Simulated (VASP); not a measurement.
# Ge: formation energy of Sn on the Ge site, part 2 of 4

Aim: the formation energy and local structure of Sn on the Ge site in Ge.

VASP 6.6.1, plane waves and PAW; the level of theory is named at each step.

So far. Step 2 (Relaxing the host crystal): The run ended after 2 ionic steps, 0.005 eV below its first step, once forces and stress met EDIFFG = -0.02.

**3. The supercell without the defect**

Level of this step: PBEsol; plane waves and PAW (Ge) (VASP).

System of this step: Ge. The cell holds 64 atoms: 64 Ge. Cell: a = 11.414 Å, b = 11.414 Å, c = 11.414 Å, α = 90.0°, β = 90.0°, γ = 90.0°. It derives from Ge.

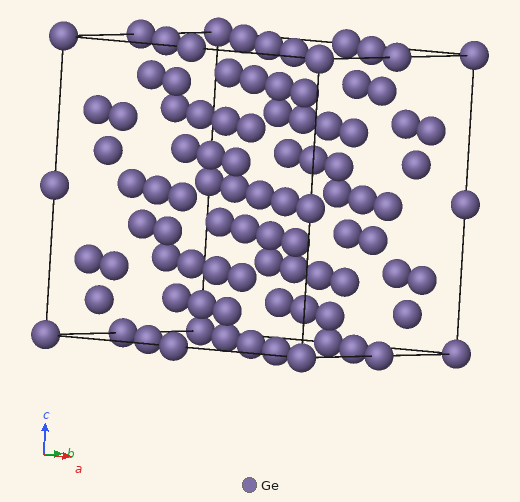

The cell of this step (germanium purple). Some periodic images of atoms are drawn too.

The same cell, mesh and cutoff without the defect give the energy to subtract and, in a gapped host, the band edges to count from, so that most errors cancel.

INCAR

```
SYSTEM = Ge
PREC = Normal
ENCUT = 300
EDIFF = 1E-05
NELM = 120
ISMEAR = 1
SIGMA = 0.2
LREAL = Auto
ALGO = Fast
GGA = PS
NBANDS = 176
LORBIT = 11
LWAVE = .FALSE.
LCHARG = .FALSE.
KPAR = 4
NCORE = 2
LASPH = .TRUE.
```

POSCAR

```
Ge
1.0
   11.4143209456      0.0000000000      0.0000000000
    0.0000000000     11.4143209456      0.0000000000
    0.0000000000      0.0000000000     11.4143209456
Ge
64
Direct
    0.5000000000      0.0000000000      0.0000000000
    0.7500000000      0.2500000000      0.0000000000
    0.7500000000      0.0000000000      0.2500000000
    0.0000000000      0.0000000000      0.0000000000
    0.2500000000      0.2500000000      0.0000000000
    0.5000000000      0.5000000000      0.0000000000
    0.7500000000      0.7500000000      0.0000000000
    0.2500000000      0.0000000000      0.2500000000
    0.5000000000      0.2500000000      0.2500000000
    0.7500000000      0.5000000000      0.2500000000
    0.5000000000      0.0000000000      0.5000000000
    0.7500000000      0.2500000000      0.5000000000
    0.7500000000      0.0000000000      0.7500000000
    0.0000000000      0.5000000000      0.0000000000
    0.2500000000      0.7500000000      0.0000000000
    0.0000000000      0.2500000000      0.2500000000
    0.2500000000      0.5000000000      0.2500000000
    0.5000000000      0.7500000000      0.2500000000
    0.0000000000      0.0000000000      0.5000000000
    0.2500000000      0.2500000000      0.5000000000
    0.5000000000      0.5000000000      0.5000000000
    0.7500000000      0.7500000000      0.5000000000
    0.2500000000      0.0000000000      0.7500000000
    0.5000000000      0.2500000000      0.7500000000
    0.7500000000      0.5000000000      0.7500000000
    0.0000000000      0.7500000000      0.2500000000
    0.0000000000      0.5000000000      0.5000000000
    0.2500000000      0.7500000000      0.5000000000
    0.0000000000      0.2500000000      0.7500000000
    0.2500000000      0.5000000000      0.7500000000
    0.5000000000      0.7500000000      0.7500000000
    0.0000000000      0.7500000000      0.7500000000
    0.6250000000      0.1250000000      0.1250000000
    0.8750000000      0.3750000000      0.1250000000
    0.8750000000      0.1250000000      0.3750000000
    0.1250000000      0.1250000000      0.1250000000
    0.3750000000      0.3750000000      0.1250000000
    0.6250000000      0.6250000000      0.1250000000
    0.8750000000      0.8750000000      0.1250000000
    0.3750000000      0.1250000000      0.3750000000
    0.6250000000      0.3750000000      0.3750000000
    0.8750000000      0.6250000000      0.3750000000
    0.6250000000      0.1250000000      0.6250000000
    0.8750000000      0.3750000000      0.6250000000
    0.8750000000      0.1250000000      0.8750000000
    0.1250000000      0.6250000000      0.1250000000
    0.3750000000      0.8750000000      0.1250000000
    0.1250000000      0.3750000000      0.3750000000
    0.3750000000      0.6250000000      0.3750000000
    0.6250000000      0.8750000000      0.3750000000
    0.1250000000      0.1250000000      0.6250000000
    0.3750000000      0.3750000000      0.6250000000
    0.6250000000      0.6250000000      0.6250000000
    0.8750000000      0.8750000000      0.6250000000
    0.3750000000      0.1250000000      0.8750000000
    0.6250000000      0.3750000000      0.8750000000
    0.8750000000      0.6250000000      0.8750000000
    0.1250000000      0.8750000000      0.3750000000
    0.1250000000      0.6250000000      0.6250000000
    0.3750000000      0.8750000000      0.6250000000
    0.1250000000      0.3750000000      0.8750000000
    0.3750000000      0.6250000000      0.8750000000
    0.6250000000      0.8750000000      0.8750000000
    0.1250000000      0.8750000000      0.8750000000
```

KPOINTS

```
Automatic mesh
0
Monkhorst-Pack
2 2 2
0 0 0
```

Potentials, in the order of the species: Ge (PBE family, release 64).

Run with:

```console
$ mpirun -np 8 vasp_std
```

What it wrote:

```text
[banner, memory and clock lines left out]
running    8 mpi-ranks, on    1 nodes
 distrk:  each k-point on    2 cores,    4 groups
 distr:  one band on    2 cores,    1 groups

 POSCAR found type information on POSCAR Ge
 POSCAR found :  1 types and      64 ions
 [... a notice as in an earlier step ...]

 LDA part: xc-table for (Slater+PW92), standard interpolation
 POSCAR, INCAR and KPOINTS ok, starting setup
 FFT: planning ... GRIDC
 FFT: planning ... GRID_SOFT
 FFT: planning ... GRID
 WAVECAR not read
 entering main loop
       N       E                     dE             d eps       ncg     rms          rms(c)
DAV:   1     0.671678141563E+03    0.67168E+03   -0.67194E+04   352   0.762E+02
DAV:   2    -0.242183195939E+03   -0.91386E+03   -0.86882E+03   416   0.147E+02
DAV:   3    -0.315083014336E+03   -0.72900E+02   -0.71361E+02   432   0.415E+01
DAV:   4    -0.316809316834E+03   -0.17263E+01   -0.17048E+01   432   0.615E+00
DAV:   5    -0.316845568339E+03   -0.36252E-01   -0.36137E-01   424   0.797E-01    0.171E+01
RMM:   6    -0.314350766091E+03    0.24948E+01   -0.96032E-01   358   0.149E+00    0.104E+01
RMM:   7    -0.313008066919E+03    0.13427E+01   -0.26408E+00   374   0.263E+00    0.639E-01
RMM:   8    -0.313037928500E+03   -0.29862E-01   -0.20567E-01   391   0.863E-01    0.246E-01
RMM:   9    -0.313041839179E+03   -0.39107E-02   -0.46421E-02   421   0.342E-01    0.157E-01
RMM:  10    -0.313042635236E+03   -0.79606E-03   -0.62257E-03   419   0.142E-01    0.341E-02
RMM:  11    -0.313042833691E+03   -0.19845E-03   -0.18456E-03   432   0.634E-02    0.713E-03
RMM:  12    -0.313042860126E+03   -0.26435E-04   -0.25620E-04   409   0.248E-02    0.931E-03
RMM:  13    -0.313042866729E+03   -0.66026E-05   -0.90370E-05   350   0.119E-02
   1 F= -.31304287E+03 E0= -.31305877E+03  d E =0.477201E-01
```

Run time: 42 s. Hardware: 8 MPI ranks of AMD EPYC 7R43, shared host; peak memory 1.9 GiB.

OUTCAR, selected parts (step 3):

```text
  LATTYP: Found a simple cubic cell.
 ALAT       =    11.4143209456

 Found      1 irreducible k-points:

   k-points           NKPTS =      1   k-points in BZ     NKDIM =      1   number of bands    NBANDS=    176

   dimension x,y,z NGX =    48 NGY =   48 NGZ =   48
   dimension x,y,z NGXF=    96 NGYF=   96 NGZF=   96

   ENCUT  =  300.0 eV  22.05 Ry    4.70 a.u.  16.12 16.12 16.12*2*pi/ulx,y,z

   NELECT =     256.0000    total number of electrons

 E-fermi :   3.2763

 k-point     1 :       0.2500    0.2500    0.2500
  band No.  band energies     occupation
    ...
    124       2.5174      2.00000
    125       2.5174      2.00000
    126       2.5174      2.00000
    127       3.0970      2.02160
    128       3.0970      2.02160
    129       3.6027     -0.04321
    130       4.2506     -0.00000
    131       4.2506     -0.00000
    132       4.2506     -0.00000
    133       4.3228     -0.00000
    ...

  Total       -2.3460450     -2.3460450     -2.3460450     -0.0000000      0.0000000     -0.0000000
  in kB       -2.5275321     -2.5275321     -2.5275321     -0.0000000      0.0000000     -0.0000000
  external PRESSURE =      -2.5275321 kB  Pullay stress =       0.0000000 kB

  energy-cutoff  :      300.00
  volume of cell :     1487.13
      direct lattice vectors                 reciprocal lattice vectors
    11.414320946  0.000000000  0.000000000     0.087609241  0.000000000  0.000000000
     0.000000000 11.414320946  0.000000000     0.000000000  0.087609241  0.000000000
     0.000000000  0.000000000 11.414320946     0.000000000  0.000000000  0.087609241

 POSITION                                       TOTAL-FORCE (eV/Angst)
 -----------------------------------------------------------------------------------
      5.70716      0.00000      0.00000        -0.000000      0.000000      0.000000
      8.56074      2.85358      0.00000        -0.000000      0.000000      0.000000
      8.56074      0.00000      2.85358        -0.000000      0.000000      0.000000
      0.00000      0.00000      0.00000        -0.000000      0.000000      0.000000
      2.85358      2.85358      0.00000        -0.000000     -0.000000      0.000000
      5.70716      5.70716      0.00000         0.000000      0.000000     -0.000000
      8.56074      8.56074      0.00000        -0.000000     -0.000000     -0.000000
      2.85358      0.00000      2.85358         0.000000     -0.000000     -0.000000
      5.70716      2.85358      2.85358        -0.000000      0.000000      0.000000
      8.56074      5.70716      2.85358         0.000000      0.000000     -0.000000
      5.70716      0.00000      5.70716        -0.000000     -0.000000     -0.000000
      8.56074      2.85358      5.70716        -0.000000     -0.000000      0.000000
      8.56074      0.00000      8.56074         0.000000     -0.000000     -0.000000
      0.00000      5.70716      0.00000        -0.000000      0.000000      0.000000
      2.85358      8.56074      0.00000         0.000000      0.000000     -0.000000
      0.00000      2.85358      2.85358         0.000000      0.000000      0.000000
      2.85358      5.70716      2.85358         0.000000      0.000000     -0.000000
      5.70716      8.56074      2.85358        -0.000000      0.000000     -0.000000
      0.00000      0.00000      5.70716        -0.000000      0.000000      0.000000
      2.85358      2.85358      5.70716        -0.000000      0.000000      0.000000
      5.70716      5.70716      5.70716         0.000000      0.000000     -0.000000
      8.56074      8.56074      5.70716         0.000000     -0.000000     -0.000000
      2.85358      0.00000      8.56074        -0.000000      0.000000     -0.000000
      5.70716      2.85358      8.56074        -0.000000      0.000000      0.000000
      8.56074      5.70716      8.56074         0.000000      0.000000     -0.000000
      0.00000      8.56074      2.85358         0.000000      0.000000     -0.000000
      0.00000      5.70716      5.70716         0.000000     -0.000000      0.000000
      2.85358      8.56074      5.70716         0.000000      0.000000     -0.000000
      0.00000      2.85358      8.56074        -0.000000      0.000000     -0.000000
      2.85358      5.70716      8.56074         0.000000     -0.000000     -0.000000
      5.70716      8.56074      8.56074        -0.000000     -0.000000     -0.000000
      0.00000      8.56074      8.56074         0.000000      0.000000     -0.000000
      7.13395      1.42679      1.42679        -0.000000      0.000000      0.000000
      9.98753      4.28037      1.42679         0.000000     -0.000000     -0.000000
      9.98753      1.42679      4.28037        -0.000000     -0.000000     -0.000000
      1.42679      1.42679      1.42679         0.000000      0.000000      0.000000
      4.28037      4.28037      1.42679         0.000000      0.000000      0.000000
      7.13395      7.13395      1.42679        -0.000000     -0.000000     -0.000000
[...]
-----------------------------------------------------------------------------------
    total drift:                                0.000000     -0.000000     -0.000000

  FREE ENERGIE OF THE ION-ELECTRON SYSTEM (eV)
  ---------------------------------------------------
  free  energy   TOTEN  =      -313.0428667286 eV

  energy  without entropy=     -313.0905868052  energy(sigma->0) =     -313.05877342

 total charge
# of ion       s       p       d       tot
------------------------------------------
    1        1.135   1.236   0.058   2.429
    2        1.135   1.236   0.058   2.429
    3        1.135   1.236   0.058   2.429
    4        1.135   1.236   0.058   2.429
    5        1.135   1.236   0.058   2.429
    6        1.135   1.236   0.058   2.429
    7        1.135   1.236   0.058   2.429
    8        1.135   1.236   0.058   2.429
    9        1.135   1.236   0.058   2.429
   10        1.135   1.236   0.058   2.429
   11        1.135   1.236   0.058   2.429
   12        1.135   1.236   0.058   2.429
   13        1.135   1.236   0.058   2.429
   14        1.135   1.236   0.058   2.429
   15        1.135   1.236   0.058   2.429
   16        1.135   1.236   0.058   2.429
   17        1.135   1.236   0.058   2.429
   18        1.135   1.236   0.058   2.429
   19        1.135   1.236   0.058   2.429
   20        1.135   1.236   0.058   2.429
   21        1.135   1.236   0.058   2.429
   22        1.135   1.236   0.058   2.429
   23        1.135   1.236   0.058   2.429
   24        1.135   1.236   0.058   2.429
   25        1.135   1.236   0.058   2.429
   26        1.135   1.236   0.058   2.429
   27        1.135   1.236   0.058   2.429
   28        1.135   1.236   0.058   2.429
   29        1.135   1.236   0.058   2.429
   30        1.135   1.236   0.058   2.429
   31        1.135   1.236   0.058   2.429
   32        1.135   1.236   0.058   2.429
   33        1.135   1.236   0.058   2.429
   34        1.135   1.236   0.058   2.429
   35        1.135   1.236   0.058   2.429
   36        1.135   1.236   0.058   2.429
   37        1.135   1.236   0.058   2.429
[...]
--------------------------------------------------
tot         72.671  79.089   3.703 155.463

[... 2 parts as in an earlier step ...]

[... 3 further parts left out ...]
```

The gap is read on the k-mesh alone, so it is an upper bound where the band edges lie off the mesh. Methfessel-Paxton smearing is not meant for a cell with a gap.

Numbers from this step:

```yaml
electronic_steps: 13
electrons: 256
free_energy_toten: -313.0429 eV
energy_at_zero_smearing: -313.0588 eV
fermi_energy: 3.276 eV
metallic: no
gap_on_the_k_mesh: 0.5057 eV
```

No direct gap is given, since this cell folds other wave vectors onto the zone centre.

The host is treated as a metal, as its relaxation found a gap under 0.3 eV or none, and only the neutral defect is run.

(Continued in part 3 of 4.)

[Lines on the potential files, build, host, timing and source positions are cut from VASP's logs without a mark.]

[Logs are printed without paths, hosts, clocks, repeated set-up lines and the standing remarks that a program may print on its own settings, such as how far it seeks lower states.]

[Hosts, paths, dates, database ids (printed as entryN), source tags and the programs' standing remarks are cut or masked in the printed files.]

[Runs that stopped without an error message from VASP are left out.]

[In band tables of VASP the shares of atoms and orbitals are scaled to a sum of 1 inside the atoms' spheres.]
